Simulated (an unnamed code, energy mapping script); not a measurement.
# Predicting a coupling of TiBr2 in the CdI2 structure from a short series in U

The largest fitted coupling of TiBr2 in the CdI2 structure was obtained at several values of U. Fit a simple law to all rows but one, and predict the row left out.

Method: PBE+U; plane waves, U on orthogonalised atomic orbitals unless named otherwise, collinear spin, no spin–orbit coupling, in the unnamed code.

## 1. Set-up

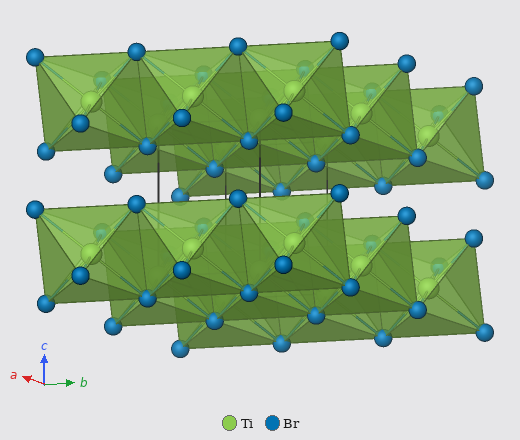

Start, viewed from a free direction; titanium green, bromine blue. 2×2×1 cells are drawn. Some periodic images of atoms are drawn too.

As a file:

```cif
data_structure
_symmetry_space_group_name_H-M 'P-3m1'
_symmetry_Int_Tables_number 164
_cell_length_a 3.8551
_cell_length_b 3.8551
_cell_length_c 5.9366
_cell_angle_alpha 90.000
_cell_angle_beta 90.000
_cell_angle_gamma 120.000
_cell_volume 76.41
loop_
_atom_site_label
_atom_site_type_symbol
_atom_site_symmetry_multiplicity
_atom_site_Wyckoff_symbol
_atom_site_fract_x
_atom_site_fract_y
_atom_site_fract_z
_atom_site_occupancy
Ti1 Ti 1 a 0.00000 0.00000 0.00000 1
Br1 Br 2 d 0.33333 0.66667 0.25366 1
```

This cell was built for the study (CdI2 prototype, lattice guessed from radii), not taken from an experiment; the compound need not form in this structure.

The cell was relaxed beforehand in the unnamed code under PBEsol with U = 3 eV on Ti d, ortho-atomic projectors, D3(BJ) dispersion, from parallel moments.

## 2. One run of the series

Contents of input.yaml:

```yaml
crystal:
  lattice:
    - [-3.855126754, 0.0, 0.0]
    - [0.0, 6.677275408, 0.0]
    - [1.927563377, -3.338637704, -5.936630439]
  atoms:
    - { symbol: Ti, position: [0.0, 0.0, 0.0], spin: 1.0 }
    - { symbol: Ti, position: [0.5, 0.5, 0.0], spin: -1.0 }
    - { symbol: Br, position: [0.873169018, 0.206502351, 0.746338035] }
    - { symbol: Br, position: [0.373169018, 0.706502351, 0.746338035] }
    - { symbol: Br, position: [0.126830982, 0.793497649, 0.253661965] }
    - { symbol: Br, position: [0.626830982, 0.293497649, 0.253661965] }
magnetization:
  spin_polarized: true
kpoints:
  mp_grid: { grid: [8, 5, 8] }
hamiltonian:
  xc: pbe
  hubbard:
    sites:
      - { species: Ti, l: d, u_eff: 0.6 }
      - { site: 0, l: d, u_eff: 0.6, starting_ns: [{ spin: up, occupation_matrix: ti1_major }, { spin: down, occupation_matrix: ti1_minor }] }
      - { site: 1, l: d, u_eff: 0.6, starting_ns: [{ spin: up, occupation_matrix: ti1_minor }, { spin: down, occupation_matrix: ti1_major }] }
    projectors: ortho-atomic
    occupation_matrices:
      ti1_major:
        matrix:
          - [0.166, 0.0, 0.0, 0.0, 0.0]
          - [0.0, 0.526, 0.0, 0.0, -0.368]
          - [0.0, 0.0, 0.526, -0.368, 0.0]
          - [0.0, 0.0, -0.368, 0.587, 0.0]
          - [0.0, -0.368, 0.0, 0.0, 0.587]
      ti1_minor:
        matrix:
          - [0.044, 0.0, 0.0, 0.0, 0.0]
          - [0.0, 0.112, 0.0, 0.0, 0.055]
          - [0.0, 0.0, 0.112, 0.055, 0.0]
          - [0.0, 0.0, 0.055, 0.082, 0.0]
          - [0.0, 0.055, 0.0, 0.0, 0.082]
scf:
  occupations: { method: fermi_dirac, width: 0.05 }
output:
  eigenvalues: true
```

Started as:

```bash
dft run input.yaml --threads 4 --pin off --max-ram 8192MiB --backend cpu --events-out ev --progress --plain --runs-dir out
```

Numbers of over 12 decimals in the logs are rounded to 6 here.

What it wrote:

```text
Engine: dft, aarch64-unknown-linux-gnu
Pseudopotentials: kind: paw
Pseudopotential: Ti, paw, valence charge 12, recommended cutoff 420 eV (normal), Ti.paw
Pseudopotential: Br, paw, valence charge 7, recommended cutoff 420 eV (normal), Br.paw
Functional definition: PBE
  parameter kappa = 0.804
  parameter beta = 0.066725
  exchange = pbe_x(kappa = kappa, mu = beta*pi^2/3)
[...]
k-point 0 ↑: bands = [... 22 lower, 4.2647, 4.6057, 6.7252, 7.0725, 7.9113, 8.5254, 9.0674, 9.2983, ... 3 higher]
  k-point 1 ↑: bands = [... 22 lower, 4.2387, 4.3929, 6.7220, 7.0713, 7.9100, 8.5152, 9.0953, 9.3167, ... 3 higher]
  k-point 2 ↑: bands = [... 22 lower, 4.1573, 4.1755, 6.7148, 7.0683, 7.9020, 8.4921, 9.1627, 9.3477, ... 3 higher]
  k-point 92 ↓: bands = [... 22 lower, 3.3810, 3.6221, 6.8296, 7.0506, 8.1539, 8.9677, 9.3654, 9.4509, ... 3 higher]
Occupation matrices written to <dir>
[key lines of the parts left out:]
SCF converged after 17 iterations
Magnetization: 0.0000 μB (26.0000 up, 26.0000 down)
Free energy (F): -16137.622574 eV
Fermi energy:    7.598967 eV
```

Elapsed: 24 s, on 4 threads of Arm Neoverse V2, shared host; peak memory 1.1 GiB.

At each step 4 orders with opposed moments are measured from the parallel order and fitted to E = −Σ J e·e over ordered pairs of unit vectors. The series follows the Ti–Ti pairs, 3.85 Å apart in the run shown.

## 3. The series

| U (eV) | J (meV) | largest moment (μB) |
| --- | --- | --- |
| 0.6 | -5.63 | 1.57 |
| 1.2 | -4.73 | 1.59 |
| 1.8 | -3.96 | 1.60 |
| 2.7 | ? | ? |
| 3.6 | -2.44 | 1.63 |
| 4.8 | -1.85 | 1.64 |

Wanted: J at U = 2.7.

## 4. The fit

The simplest form of superexchange, t²/(U + Δ), with Δ an offset, makes 1/|J| a straight line in U. Fitted as straight lines, ln|J| holds these rows better than 1/|J|, so take it as an empirical form: ln|J| = a + b U.

| x | y | x − x̄ | y − ȳ | fit |
| --- | --- | --- | --- | --- |
| 0.6 | 1.728 | -1.80 | 0.495 | 1.712 |
| 1.2 | 1.554 | -1.2 | 0.321 | 1.552 |
| 1.8 | 1.376 | -0.600 | 0.143 | 1.393 |
| 3.6 | 0.8920 | 1.20 | -0.341 | 0.9141 |
| 4.8 | 0.6152 | 2.4 | -0.618 | 0.5950 |

With x̄ = 2.4 and ȳ = 1.233, least squares gives b = Σ(x − x̄)(y − ȳ)/Σ(x − x̄)² = -0.2659 and a = ȳ − b x̄ = 1.871. At x = 2.7 the line gives y = 1.153, so J = -3.17 meV.

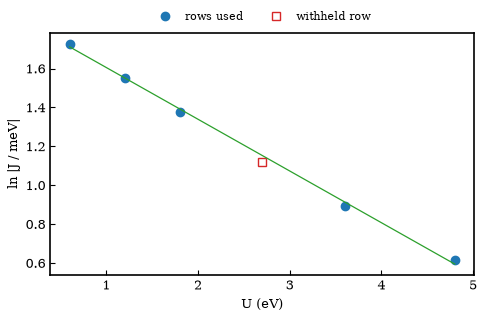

The straight-line fit, with the withheld step beside it.

## 5. What came out

* J predicted by the fit: -3.17 meV
* J of the withheld step: -3.07 meV

The fit predicts -3.17 meV and the withheld step gave -3.07 meV, a miss of 0.10 meV. The line holds the rows used within 2 % of the largest J. J shrinks by a factor of 1.30 for each eV of U on average over this range. The orders cannot split some shells, so J is a sum: the value at 3.85 Å holds J(3.85) − 2 J(7.71) and the value at 6.68 Å holds J(6.68) + 2 J(7.71). The series was picked because its coupling changes steadily. The cell was built from a prototype and relaxed; a distortion that needs a larger cell, or another structure that the compound may prefer, is not captured.

1 further run of the session is left out of this account and of its counts and ranges: runs hit by known faults of a program or its files, repeats, responses too ill-conditioned to give a U, cells squeezed past sense, harmless faults, or fits whose shells could not be counted again from the structure.

[Logs and program files are shortened in this print: banners, set-up blocks, solver, clock and traceback lines can be left out without a mark of their own.]

[Logs are printed without paths, hosts, clocks, repeated set-up lines and the standing remarks that a program may print on its own settings, such as how far it seeks lower states.]

[Hosts, paths, dates, database ids (printed as entryN), source tags and the programs' standing remarks are cut or masked in the printed files.]

[Where a cell is said to come from a database of computed structures, the database is the Materials Project.]
